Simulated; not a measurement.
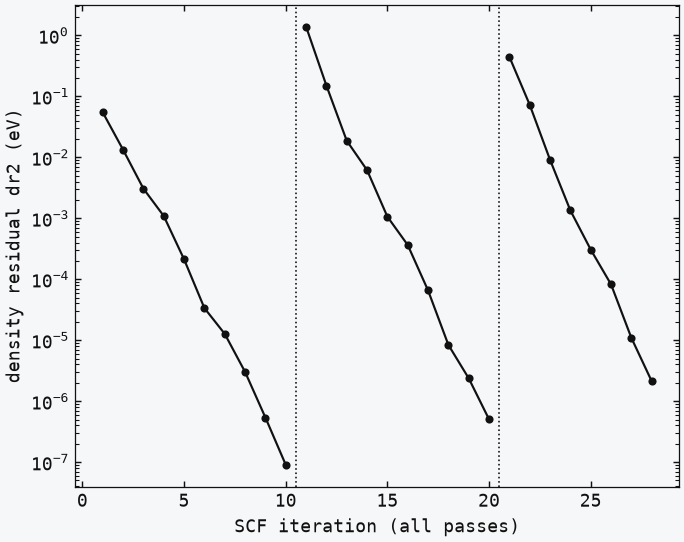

The plot shows the SCF iterations of a calculation: density residual dr2. Each stretch between dotted lines is the SCF of one geometry step of a relaxation. The starting density is a sum of atomic densities corrected by a trained network.

Program: an electronic-structure code.

```
crystal:
  lattice:
    - [0.0, 6.3510642296, 6.3510642296]
    - [6.3510642296, 0.0, 6.3510642296]
    - [6.3510642296, 6.3510642296, 0.0]
  atoms:
    - { symbol: Lu, position: [0.0156067942, -0.0013364473, -0.0137259562] }
    - { symbol: As, position: [0.1310115661, 0.099286655, 0.1359024675] }
    - { symbol: Lu, position: [-0.0145192942, 0.0057915289, 0.4959719276] }
    - { symbol: As, position: [0.1239520485, 0.1303881717, 0.6165702596] }
    - { symbol: Lu, position: [0.0168313385, 0.4727024904, 0.0091335117] }
    - { symbol: As, position: [0.1349755897, 0.6171393751, 0.1225497059] }
    - { symbol: Lu, position: [0.0024922773, 0.495840623, 0.4910837505] }
    - { symbol: As, position: [0.1378368029, 0.641347456, 0.615056921] }
    - { symbol: Lu, position: [0.4697596619, 0.0111184808, 0.0152295342] }
    - { symbol: As, position: [0.6292111231, 0.1359371732, 0.1291065493] }
    - { symbol: Lu, position: [0.4884924619, 0.0104299701, 0.4916475334] }
    - { symbol: As, position: [0.6121373424, 0.1449344663, 0.6216122561] }
    - { symbol: Lu, position: [0.5222929887, 0.4844901015, 0.012099941] }
    - { symbol: As, position: [0.6327558168, 0.6029194186, 0.1391204996] }
    - { symbol: Lu, position: [0.4792258266, 0.5082456539, 0.5004797673] }
    - { symbol: As, position: [0.5974716828, 0.644614966, 0.6244233284] }
basis:
  ecutwfc: 420
  ecutrho_ratio: 4
kpoints:
  mp_grid: { grid: [4, 4, 4] }
hamiltonian:
  xc: pbe
scf:
  occupations: { method: gaussian, width: 0.05 }
output:
  forces: true
  stress: true
  eigenvalues: true
relax:
  f_tol: 0.02
  max_steps: 80
  cell: { stress_tol: 0.2 }
```

Run as:
```bash
dft run input.yaml --threads 2 --pin off --max-ram 2662MiB --backend cpu --events-out ev --progress --plain --runs-dir out
```

Was self-consistency reached?

Answer. It was still iterating, at step 28, when the time limit ended it. There are 3 passes, of 10, 10 and 8 iterations. In pass 3, the residual is still falling at the last step (down to 2.1 × 10⁻⁶).

Cost: the PBE cell relaxation behind this (16 atoms in its input) was stopped at its time limit after 34 min of wall time on 2 threads of Arm Neoverse V1, with a peak memory of 2.2 GiB. The host was shared, so the time is rough. The program was a development build.
